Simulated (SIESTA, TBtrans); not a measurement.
# Green-function transport: 5 layers of MgO(001) between Fe (100) leads (relaxed at zero bias, lead layers held), part 2 of 5

A study of how the conductance of 5 layers of MgO(001) between Fe (100) leads (relaxed at zero bias, lead layers held) changes with the level of theory. The current runs along the third cell vector; the first and last atoms are layers of the leads.

SIESTA 5.4.2 and TBtrans 5.4.2; PBE, numerical atomic orbitals (DZP), PseudoDojo norm-conserving files converted to PSML; other levels are named step by step (the session's first sound run).

So far. Step 2 (Relaxation with the leads held): The path lists 11 of the run's 12 geometries; the energy of the last one is missing from the table. From the first geometry to the last the energy changes by -0.146 eV.

### Step 3. One principal layer of the lead

This step: PBE, numerical atomic orbitals (DZP), PseudoDojo norm-conserving files converted to PSML; periodic bulk run (SIESTA 5.4.2).

System of this step: principal layer of the lead. The cell holds 6 atoms: 6 Fe. Its edges and angles: a = 2.866 Å, b = 2.866 Å, c = 8.598 Å, α = 90.0°, β = 90.0°, γ = 90.0°. The structure's axis is c.

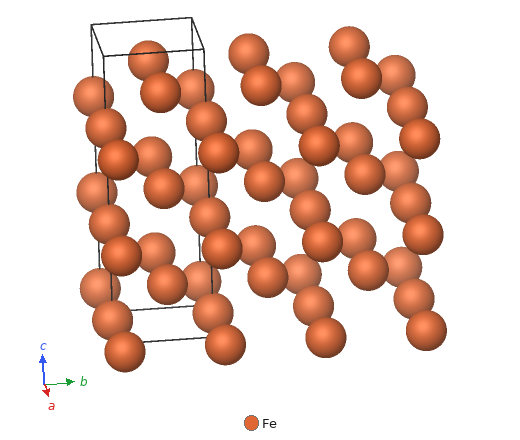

The cell of this step (iron orange). 2×3×1 cells are drawn. Some periodic images of atoms are drawn too.

The half-infinite leads enter through self-energies, which come from the Hamiltonian of one bulk principal layer. This run also gives the lead's Fermi level, to which the junction is matched.

ELEC.fdf

```
SystemLabel ELEC
NumberOfAtoms 6
NumberOfSpecies 3
%block ChemicalSpeciesLabel
  1 26 Fe
  2 8 O
  3 12 Mg
%endblock ChemicalSpeciesLabel
LatticeConstant 1.0 Ang
%block LatticeVectors
  2.866000 0.000000 0.000000
  0.000000 2.866000 0.000000
  0.000000 0.000000 8.598000
%endblock LatticeVectors
AtomicCoordinatesFormat Ang
%block AtomicCoordinatesAndAtomicSpecies
  0.000000 0.000000 0.716500 1
  1.433000 1.433000 2.149500 1
  0.000000 0.000000 3.582500 1
  1.433000 1.433000 5.015500 1
  0.000000 0.000000 6.448500 1
  1.433000 1.433000 7.881500 1
%endblock AtomicCoordinatesAndAtomicSpecies
%block DM.InitSpin
  1 2.60
  2 2.60
  3 2.60
  4 2.60
  5 2.60
  6 2.60
%endblock DM.InitSpin
XC.Functional GGA
XC.Authors PBE
PAO.BasisSize DZP
PAO.EnergyShift 0.01 Ry
PAO.SplitNorm 0.15
Mesh.Cutoff 300 Ry
ElectronicTemperature 300 K
Spin polarized
MaxSCFIterations 200
SCF.MustConverge true
SCF.DM.Tolerance 0.0001
SCF.H.Tolerance 0.001 eV
SCF.Mixer.Method Pulay
SCF.Mixer.Weight 0.05
SCF.Mixer.History 10
WriteMullikenPop 1
%block kgrid.MonkhorstPack
  10 0 0 0.0
  0 10 0 0.0
  0 0 12 0.0
%endblock kgrid.MonkhorstPack
Diag.ParallelOverK true
TS.HS.Save true
TS.DE.Save true
```

Run with:

```console
OMP_NUM_THREADS=1 mpirun -n 4 siesta ELEC.fdf > periodic.lead.out
```

The program printed:

```text
[set-up: chosen lines alone; mixer, timer, moment and ruler lines and repeats of a warning are left out throughout]
                           *  WELCOME TO SIESTA  *
reinit: Reading from file ELEC.fdf
reinit: System Label: ELEC
Semicore shell(s) with  8 electrons included in the valence for Fe
Semicore shell(s) with  8 electrons included in the valence for Mg
%block PAO.Basis                 # Define Basis set
# WARNING: This information might be incomplete!
Fe                    5                    # Species label, number of l-shells
 n=3   0   1                         # n, l, Nzeta
   2.379
   1.000
 n=4   0   2                         # n, l, Nzeta
   6.575      4.796
   1.000      1.000
 n=3   1   1                         # n, l, Nzeta
   2.635
   1.000
 n=4   1   1                         # n, l, Nzeta
   6.575
   1.000
 n=3   2   2                         # n, l, Nzeta
   4.098      2.575
   1.000      1.000
O                     2                    # Species label, number of l-shells
 n=2   0   2                         # n, l, Nzeta
   3.532      2.299
   1.000      1.000
 n=2   1   2 P   1                   # n, l, Nzeta, Polarization, NzetaPol
   4.300      2.782
   1.000      1.000
Mg                    4                    # Species label, number of l-shells
 n=2   0   1                         # n, l, Nzeta
   2.332
   1.000
 n=3   0   2                         # n, l, Nzeta
   7.124      5.248
   1.000      1.000
 n=2   1   1                         # n, l, Nzeta
   2.593
   1.000
 n=3   1   1                         # n, l, Nzeta
   7.124
   1.000
%endblock PAO.Basis
siesta: System type = bulk
initatomlists: Number of atoms, orbitals, and projectors:      6   114   108
redata: Spin configuration                          = collinear
redata: Mesh Cutoff                                 =   300.0000 Ry
redata: Max. number of SCF Iter                     =      200
Total number of electrons:    96.000000
siesta: k-grid: Number of k-points = 660
Attempting to read DM from file... Failed...
InitMesh: MESH = 30 x 30 x 90 = 81000
InitMesh: Mesh cutoff (required, used) =   300.000   302.825 Ry
[...]
iscf     Eharris(eV)        E_KS(eV)     FreeEng(eV)     dDmax    Ef(eV) dHmax(eV)
   scf:    1   -20384.439276   -20439.300187   -20439.312542  0.503140 -2.229971 11.610134
   scf:    2   -20448.750125   -20444.147119   -20444.159632  0.052121 -2.601901  9.963313
   scf:    3   -20460.301363   -20457.671010   -20457.684795  0.238227 -4.824219  0.801368
   scf:    4   -20457.509222   -20457.707218   -20457.721883  0.027337 -4.545935  0.883106
   scf:    5   -20457.963478   -20457.827709   -20457.842442  0.042380 -4.647630  0.318822
   scf:    6   -20457.861639   -20457.850299   -20457.864576  0.012414 -4.702150  0.055237
   scf:    7   -20457.850331   -20457.850341   -20457.864678  0.005754 -4.699679  0.095560
   scf:    8   -20457.852813   -20457.852244   -20457.866356  0.002879 -4.721017  0.009526
   scf:    9   -20457.852240   -20457.852243   -20457.866347  0.000133 -4.721020  0.012301
   scf:   10   -20457.852248   -20457.852246   -20457.866355  0.000069 -4.720257  0.008925
   scf:   11   -20457.852228   -20457.852238   -20457.866336  0.000127 -4.721293  0.014539
   scf:   12   -20457.852218   -20457.852240   -20457.866365  0.000355 -4.717831  0.001403
mix: Pulay -- inversion failed, > SVD [rank/size] 7 / 9
   scf:   13   -20457.852245   -20457.852243   -20457.866366  0.000043 -4.718296  0.000627
SCF Convergence by DM+H criterion
max |DM_out - DM_in|         :     0.0000426750
max |H_out - H_in|      (eV) :     0.0006269753
SCF cycle converged after 13 iterations
[...]
siesta: E_KS(eV) =           -20457.8522
[...]
Max    0.000000    constrained
[...]
siesta: Final energy (eV):
siesta:  Band Struct. =   -3488.496891
siesta:       Kinetic =    9406.327600
siesta:       Hartree =    5103.891426
siesta:         Edftu =       0.000000
siesta:       Eso     =       0.000000
siesta:    Ext. field =       0.000000
siesta:         Exch. =   -2746.006123
siesta:         Corr. =    -157.134957
siesta:     Bulk bias =       0.000000
siesta:   Exch.-corr. =   -2903.141080
siesta:  Ion-electron =  -20188.304039
siesta:       Ion-ion =  -11876.626150
siesta:       Ekinion =       0.000000
siesta: D3 dispersion =       0.000000
siesta:         Total =  -20457.852243
siesta:         Fermi =      -4.718296
[...]
WARNING: BASIS_ENTHALPY and BASIS_HARRIS_ENTHALPY files are deprecated. They will be removed in future releases.
[...]
Mulliken Atomic Populations:
Atom #   charge [q] valence [e]      Sz [e]  Species
     1     0.000000   16.000000    2.310382  Fe
     2     0.000000   16.000000    2.310382  Fe
     3     0.000000   16.000000    2.310382  Fe
     4    -0.000000   16.000000    2.310382  Fe
     5    -0.000000   16.000000    2.310382  Fe
     6    -0.000000   16.000000    2.310382  Fe
-------------------------------------------
 Total     0.000000               13.862290
[...]
Job completed
Job completed
```

It took 52 s on 4 MPI ranks of Arm Neoverse V2, shared host; peak memory 0.77 GiB.

This step gave:

```yaml
free_energy: -20457.8664 eV
fermi_energy: -4.718 eV
orbitals: 114
largest_coupling_past_the_next_principal_layer: 0 eV
```

Mulliken moment by atom:

```csv
atom,Mulliken moment (μB)
Fe1,2.31
Fe2,2.31
Fe3,2.31
Fe4,2.31
Fe5,2.31
Fe6,2.31
```

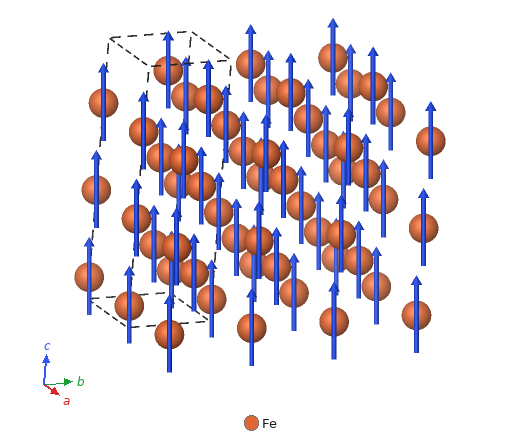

Mulliken moment as arrows, the longest 2.31 μB. Up and down stand for the sign. Arrows give size and sign along the axis of quantisation, drawn up and down the page. 2×3×1 cells are drawn. Some periodic images of atoms are drawn too.

SIESTA lists orbital radii in bohr. The longest on the lead's atoms, 6.58 bohr, is 3.48 Å, so two such orbitals overlap up to 6.96 Å; the nearest atoms of layers two apart are 10.23 Å apart. The projectors of the pseudopotentials let the Hamiltonian reach a little farther than the overlap.

The open system couples each principal layer to its neighbours alone. The stored Hamiltonian has no element past the next layer.

[end of part 2 of 5]

[Logs are printed without paths, hosts, clocks, repeated set-up lines and the standing remarks that a program may print on its own settings, such as how far it seeks lower states.]

[Hosts, paths, dates, database ids (printed as entryN), source tags and the programs' standing remarks are cut or masked in the printed files.]

[The hand estimate by Mott's formula is printed only where it lies within 25 % of the full integral.]
